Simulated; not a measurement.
# Geometry relaxation, with input and output: C$_{6}$H$_{19}$NZr$_{2}$ (part 2 of 2)

C$_{6}$H$_{19}$NZr$_{2}$ ([(Me)3Zr]2NH); RKS PBE-D4/def2-SVP. The geometry: GFN2-xTB start.

### Trajectory as extended XYZ, continued
```
28
Properties=species:S:1:pos:R:3:forces:R:3 step=4 energy=-10568.56082
Zr   -1.0676    0.1150   -1.4344    0.0159   0.0020   0.0090
C    -2.1159   -1.1055    0.1090    0.0150   0.0163   0.0032
C    -0.0813   -1.1715   -2.9821   -0.0186   0.0417   0.0276
C    -2.4952    1.4727   -2.4820   -0.0078  -0.0197  -0.0227
N     0.3584    1.1778   -0.4277   -0.0071  -0.2257   0.0629
Zr    1.1817    0.3761    1.2670   -0.0994   0.0015  -0.0144
C     3.1963    1.2488    1.6491    0.0412   0.0209   0.0304
C     1.3641   -1.8169    0.9010    0.0268   0.0223   0.0015
C    -0.1208    0.7488    3.0495    0.0793   0.0296  -0.0119
H    -2.1218   -2.1826   -0.1778   -0.0029   0.0008  -0.0142
H    -1.6934   -1.0475    1.1390   -0.0244   0.0099  -0.0460
H    -3.1756   -0.7624    0.1718   -0.0079  -0.0142   0.0054
H    -0.6855   -2.0834   -3.1980   -0.0106   0.0063   0.0138
H    -0.0038   -0.5990   -3.9368   -0.0109  -0.0091   0.0022
H     0.9456   -1.5074   -2.7199   -0.0087   0.0002   0.0094
H    -3.1673    2.0048   -1.7717    0.0016   0.0029   0.0050
H    -2.0016    2.2406   -3.1179    0.0086   0.0151   0.0012
H    -3.1431    0.8612   -3.1542    0.0028   0.0001  -0.0020
H     0.8016    2.0111   -0.8440    0.0094   0.1225  -0.0323
H     3.6148    0.8332    2.5958   -0.0066  -0.0028   0.0004
H     3.9200    1.0099    0.8371   -0.0088   0.0008   0.0033
H     3.1712    2.3560    1.7640    0.0029   0.0048  -0.0044
H     1.0023   -2.3931    1.7841    0.0049   0.0143   0.0013
H     2.4454   -2.0535    0.7609    0.0077  -0.0143   0.0169
H     0.8274   -2.2125    0.0109   -0.0005   0.0035  -0.0037
H     0.3418    1.5919    3.6189   -0.0071  -0.0250   0.0062
H    -1.1800    1.0253    2.8617    0.0067  -0.0098  -0.0274
H    -0.1179   -0.1379    3.7266   -0.0014   0.0052  -0.0207
28
Properties=species:S:1:pos:R:3:forces:R:3 step=7 energy=-10568.58134
Zr   -1.0947    0.1364   -1.4370   -0.0094  -0.0078   0.0115
C    -2.1668   -1.1118    0.0634   -0.0264  -0.0048   0.0032
C    -0.1518   -1.2027   -2.9545   -0.0072  -0.0064  -0.0100
C    -2.4921    1.5115   -2.5045   -0.0132   0.0146  -0.0140
N     0.3635    1.1475   -0.4239    0.0541   0.1204  -0.0619
Zr    1.2366    0.3681    1.2530   -0.0051   0.0280   0.0175
C     3.2292    1.2910    1.6607   -0.0027   0.0001  -0.0063
C     1.4427   -1.8263    0.9357    0.0195  -0.0326   0.0218
C    -0.0690    0.7336    3.0258   -0.0009  -0.0204   0.0474
H    -2.0929   -2.1859   -0.2287   -0.0019   0.0196   0.0057
H    -1.7974   -1.0294    1.1104   -0.0002  -0.0007  -0.0107
H    -3.2489   -0.8387    0.0762    0.0210  -0.0072  -0.0033
H    -0.7733   -2.1184   -3.0964    0.0069   0.0168   0.0043
H    -0.1109   -0.6796   -3.9390    0.0005  -0.0081   0.0050
H     0.8808   -1.5335   -2.7112   -0.0008  -0.0001  -0.0049
H    -3.2289    1.9797   -1.8114    0.0177  -0.0146  -0.0172
H    -1.9800    2.3334   -3.0549   -0.0131  -0.0158   0.0127
H    -3.0718    0.9246   -3.2570    0.0185   0.0186   0.0144
H     0.6820    2.0735   -0.7707   -0.0524  -0.1335   0.0566
H     3.6134    0.9091    2.6360   -0.0033   0.0048  -0.0064
H     3.9810    1.0261    0.8830   -0.0020   0.0010   0.0057
H     3.1967    2.4015    1.7341   -0.0017  -0.0065  -0.0020
H     0.9745   -2.3795    1.7839    0.0156   0.0163  -0.0315
H     2.5265   -2.0943    0.9156   -0.0329   0.0057   0.0008
H     0.9894   -2.2159   -0.0031    0.0068   0.0014   0.0094
H     0.4356    1.4719    3.6961   -0.0260  -0.0351  -0.0290
H    -1.0887    1.1199    2.8087    0.0350  -0.0046   0.0080
H    -0.1846   -0.2116    3.6098    0.0036   0.0506  -0.0270
28
Properties=species:S:1:pos:R:3:forces:R:3 step=10 energy=-10568.58513
Zr   -1.1058    0.1277   -1.4399   -0.0006   0.0048   0.0073
C    -2.2048   -1.1093    0.0510    0.0092  -0.0016  -0.0015
C    -0.1764   -1.2249   -2.9539    0.0012  -0.0015  -0.0037
C    -2.4680    1.5331   -2.5112   -0.0310   0.0209  -0.0438
N     0.3556    1.1215   -0.4156   -0.0097  -0.0275   0.0097
Zr    1.2441    0.3607    1.2616   -0.0025  -0.0049  -0.0114
C     3.2228    1.3212    1.6399    0.0123   0.0022   0.0170
C     1.4801   -1.8331    0.9544   -0.0100   0.0050  -0.0105
C    -0.0514    0.7145    3.0431   -0.0091   0.0058   0.0128
H    -2.1234   -2.1846   -0.2312   -0.0012  -0.0033   0.0004
H    -1.8452   -1.0163    1.1003   -0.0017   0.0013   0.0003
H    -3.2870   -0.8410    0.0495   -0.0050   0.0029   0.0006
H    -0.8006   -2.1422   -3.0675    0.0023  -0.0015  -0.0004
H    -0.1577   -0.7183   -3.9475   -0.0012  -0.0004   0.0028
H     0.8616   -1.5516   -2.7291   -0.0031   0.0003   0.0028
H    -3.2828    1.9047   -1.8464    0.0329  -0.0136  -0.0311
H    -1.9498    2.4230   -2.9386   -0.0305  -0.0419   0.0267
H    -2.9523    0.9959   -3.3632    0.0290   0.0334   0.0465
H     0.6491    2.0562   -0.7477    0.0114   0.0282  -0.0088
H     3.5979    1.0034    2.6417   -0.0055   0.0078  -0.0148
H     3.9868    1.0167    0.8889   -0.0050   0.0030   0.0035
H     3.1793    2.4339    1.6456    0.0015  -0.0107  -0.0037
H     0.9942   -2.3925    1.7865   -0.0004  -0.0027   0.0040
H     2.5641   -2.0953    0.9594    0.0049   0.0001   0.0008
H     1.0525   -2.2202    0.0024    0.0034   0.0016   0.0049
H     0.4910    1.3865    3.7507   -0.0066  -0.0113  -0.0081
H    -1.0411    1.1765    2.8370    0.0161  -0.0090   0.0047
H    -0.2330   -0.2462    3.5799   -0.0011   0.0129  -0.0071
28
Properties=species:S:1:pos:R:3:forces:R:3 step=14 energy=-10568.58766
Zr   -1.1152    0.1350   -1.4346   -0.0013   0.0005  -0.0033
C    -2.2151   -1.0928    0.0630   -0.0004  -0.0019   0.0019
C    -0.1824   -1.2355   -2.9307   -0.0001  -0.0025   0.0000
C    -2.4702    1.5359   -2.5194   -0.0002  -0.0003   0.0006
N     0.3513    1.1256   -0.4154    0.0067   0.0055   0.0043
Zr    1.2488    0.3610    1.2553   -0.0005   0.0044   0.0008
C     3.2262    1.3280    1.6279   -0.0012  -0.0034  -0.0010
C     1.4901   -1.8305    0.9401   -0.0007   0.0000  -0.0016
C    -0.0466    0.6959    3.0414    0.0013  -0.0008  -0.0006
H    -2.1318   -2.1701   -0.2112   -0.0008   0.0005   0.0002
H    -1.8560   -0.9907    1.1117   -0.0011   0.0006   0.0005
H    -3.2977   -0.8259    0.0592    0.0010  -0.0008   0.0008
H    -0.8068   -2.1533   -3.0388    0.0003   0.0008  -0.0004
H    -0.1521   -0.7413   -3.9299    0.0008  -0.0001  -0.0004
H     0.8523   -1.5610   -2.6897   -0.0004  -0.0008  -0.0003
H    -3.3734    1.7782   -1.9139   -0.0009  -0.0012  -0.0018
H    -1.9893    2.4990   -2.8025   -0.0014  -0.0009   0.0028
H    -2.8203    1.0541   -3.4624    0.0015   0.0013  -0.0016
H     0.6452    2.0614   -0.7467   -0.0004  -0.0021   0.0017
H     3.5648    1.0959    2.6647   -0.0013   0.0012   0.0006
H     4.0087    0.9512    0.9309   -0.0006  -0.0003   0.0013
H     3.1983    2.4370    1.5341   -0.0005   0.0002  -0.0021
H     1.0094   -2.3927    1.7736    0.0012   0.0003  -0.0006
H     2.5758   -2.0864    0.9430   -0.0015   0.0000  -0.0006
H     1.0626   -2.2189   -0.0110    0.0000  -0.0006   0.0000
H     0.5216    1.2950    3.7921    0.0001  -0.0011  -0.0007
H    -1.0038    1.2251    2.8470    0.0000   0.0013  -0.0003
H    -0.2941   -0.2792    3.5221    0.0005   0.0001  -0.0003
28
Properties=species:S:1:pos:R:3:forces:R:3 step=17 energy=-10568.58909
Zr   -1.1181    0.1426   -1.4295    0.0044   0.0035  -0.0067
C    -2.2100   -1.0867    0.0732    0.0012  -0.0018   0.0000
C    -0.1834   -1.2369   -2.9172    0.0054  -0.0066  -0.0081
C    -2.4780    1.5312   -2.5225   -0.0212   0.0141  -0.0157
N     0.3503    1.1361   -0.4146   -0.0058  -0.0036   0.0070
Zr    1.2527    0.3652    1.2506    0.0024   0.0013  -0.0033
C     3.2325    1.3252    1.6231    0.0271   0.0092   0.0088
C     1.4845   -1.8257    0.9231   -0.0018  -0.0027  -0.0031
C    -0.0403    0.6928    3.0400   -0.0024   0.0035   0.0000
H    -2.1146   -2.1637   -0.1985   -0.0012  -0.0005   0.0008
H    -1.8498   -0.9778    1.1207   -0.0011   0.0000   0.0001
H    -3.2954   -0.8325    0.0708    0.0002   0.0001  -0.0005
H    -0.8382   -2.1295   -3.0562    0.0077   0.0084  -0.0011
H    -0.0995   -0.7348   -3.9095   -0.0015  -0.0059   0.0148
H     0.8297   -1.6043   -2.6443   -0.0135   0.0036  -0.0026
H    -3.4435    1.6581   -1.9788    0.0243  -0.0023  -0.0153
H    -2.0516    2.5469   -2.6872   -0.0123  -0.0253   0.0048
H    -2.7145    1.1058   -3.5271    0.0094   0.0138   0.0293
H     0.6352    2.0773   -0.7376    0.0024   0.0030  -0.0035
H     3.5179    1.1856    2.6931   -0.0081   0.0086  -0.0318
H     4.0354    0.8652    1.0017   -0.0198   0.0137   0.0167
H     3.2385    2.4212    1.4228    0.0021  -0.0311   0.0043
H     1.0260   -2.3863    1.7702    0.0019  -0.0007  -0.0008
H     2.5688   -2.0854    0.8941   -0.0027   0.0003   0.0005
H     1.0277   -2.2128   -0.0149    0.0027   0.0023   0.0052
H     0.5346    1.2637    3.8072   -0.0015  -0.0028  -0.0026
H    -0.9848    1.2464    2.8497    0.0026  -0.0023   0.0016
H    -0.3124   -0.2867    3.4978   -0.0009   0.0004   0.0016
28
Properties=species:S:1:pos:R:3:forces:R:3 step=20 energy=-10568.59008
Zr   -1.1230    0.1436   -1.4252   -0.0050  -0.0057   0.0003
C    -2.2149   -1.0909    0.0733    0.0013   0.0014  -0.0005
C    -0.1862   -1.2332   -2.9139   -0.0044   0.0068   0.0029
C    -2.4816    1.5328   -2.5184   -0.0027   0.0020   0.0016
N     0.3478    1.1341   -0.4110    0.0054   0.0045   0.0010
Zr    1.2563    0.3645    1.2514   -0.0006   0.0142  -0.0003
C     3.2356    1.3282    1.6154   -0.0020  -0.0053  -0.0022
C     1.4863   -1.8265    0.9236    0.0011   0.0002   0.0021
C    -0.0358    0.6901    3.0424    0.0001  -0.0053  -0.0009
H    -2.1159   -2.1678   -0.1974    0.0003   0.0009  -0.0013
H    -1.8577   -0.9802    1.1217    0.0000   0.0002   0.0011
H    -3.3010   -0.8396    0.0677   -0.0009  -0.0006   0.0005
H    -0.8617   -2.1016   -3.0953   -0.0082  -0.0059  -0.0008
H    -0.0533   -0.7129   -3.8904    0.0030   0.0048  -0.0083
H     0.8049   -1.6373   -2.6160    0.0095  -0.0038   0.0043
H    -3.4723    1.6050   -2.0129    0.0046  -0.0012  -0.0024
H    -2.0846    2.5673   -2.6227   -0.0007  -0.0008   0.0006
H    -2.6601    1.1425   -3.5477    0.0000   0.0007  -0.0007
H     0.6403    2.0706   -0.7419   -0.0029  -0.0057   0.0044
H     3.4884    1.2717    2.6996   -0.0014  -0.0004   0.0080
H     4.0484    0.8111    1.0567    0.0068  -0.0045  -0.0036
H     3.2644    2.4033    1.3289   -0.0022   0.0064  -0.0055
H     1.0411   -2.3858    1.7784   -0.0005  -0.0018   0.0025
H     2.5701   -2.0850    0.8793    0.0030  -0.0019   0.0000
H     1.0163   -2.2158   -0.0065   -0.0016  -0.0002  -0.0020
H     0.5383    1.2560    3.8135    0.0009   0.0000  -0.0013
H    -0.9785    1.2463    2.8522   -0.0021   0.0015  -0.0003
H    -0.3116   -0.2907    3.4954   -0.0007  -0.0004   0.0006
28
Properties=species:S:1:pos:R:3:forces:R:3 step=23 energy=-10568.59142
Zr   -1.1336    0.1427   -1.4207    0.0019   0.0006  -0.0010
C    -2.2275   -1.1009    0.0680   -0.0018  -0.0003   0.0010
C    -0.1993   -1.2286   -2.9163    0.0124  -0.0148  -0.0171
C    -2.4832    1.5413   -2.5127   -0.0004  -0.0033   0.0000
N     0.3444    1.1227   -0.4066    0.0000   0.0002  -0.0007
Zr    1.2661    0.3643    1.2534   -0.0014   0.0017   0.0005
C     3.2408    1.3414    1.6027    0.0181   0.0068   0.0036
C     1.5031   -1.8282    0.9372    0.0012  -0.0009  -0.0015
C    -0.0286    0.6817    3.0442   -0.0015   0.0011  -0.0002
H    -2.1283   -2.1751   -0.2140    0.0003   0.0006   0.0006
H    -1.8663   -1.0003    1.1161    0.0003  -0.0009  -0.0008
H    -3.3140   -0.8514    0.0688    0.0017  -0.0007   0.0001
H    -0.9195   -2.0408   -3.1766    0.0199   0.0208   0.0038
H     0.0332   -0.6807   -3.8597   -0.0045  -0.0168   0.0252
H     0.7419   -1.7123   -2.5731   -0.0287   0.0102  -0.0112
H    -3.4963    1.5609   -2.0487   -0.0013   0.0012   0.0000
H    -2.1148    2.5906   -2.5533   -0.0007   0.0001  -0.0001
H    -2.6054    1.1927   -3.5650    0.0007   0.0007   0.0015
H     0.6359    2.0587   -0.7392    0.0015   0.0033  -0.0006
H     3.4400    1.4179    2.6975   -0.0041  -0.0001  -0.0215
H     4.0689    0.7463    1.1525   -0.0141   0.0116   0.0112
H     3.3045    2.3718    1.1846    0.0003  -0.0197   0.0067
H     1.0721   -2.3817    1.8032    0.0008   0.0002  -0.0019
H     2.5861   -2.0868    0.8770   -0.0028   0.0002  -0.0010
H     1.0173   -2.2237    0.0176    0.0013   0.0009   0.0039
H     0.5423    1.2371    3.8250   -0.0003  -0.0015  -0.0016
H    -0.9681    1.2434    2.8534    0.0014  -0.0005   0.0001
H    -0.3116   -0.3028    3.4844   -0.0003  -0.0006   0.0010
```

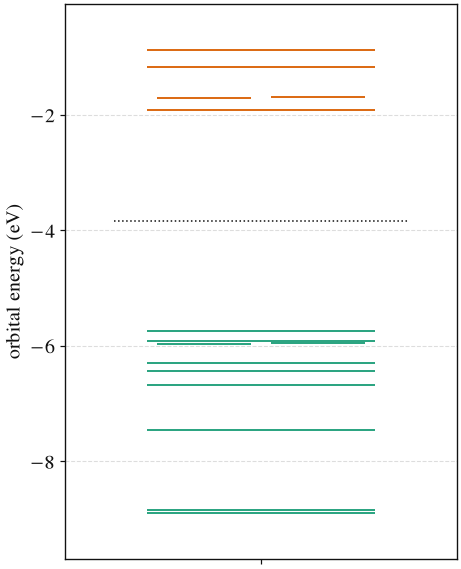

Fig. 1: Orbital energies near the frontier; the dotted line parts filled from empty levels, and levels within 0.02 eV of each other stand side by side. Highest filled −5.75 eV, lowest empty −1.92 eV, 3.83 eV apart.

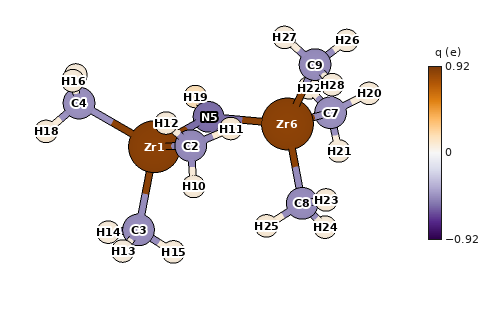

Fig. 2: Mulliken charges, as the colour of each atom (ball-and-stick view, seen at a tilt; atoms are numbered from 1 in the order of the input; Mulliken charges depend strongly on the basis). By element: Zr +0.86 to +0.87, C −0.47 to −0.45, N −0.56 and H +0.07 to +0.18 e.

### Key numbers

```csv
quantity,value
outcome,converged
total energy,−10568.5915 eV
mean-field energy,−10567.8594 eV
dispersion energy,−0.7322 eV
HOMO,−5.75 eV
LUMO,−1.92 eV
largest force (length of the vector) at the end,0.032 eV/Å
dipole moment,0.91 D
hardware,"4 threads of Arm Neoverse V2, 23 GiB of memory available, shared host"
wall time,1.7 min (CPU time 6.6 min)
peak memory,0.47 GiB
```
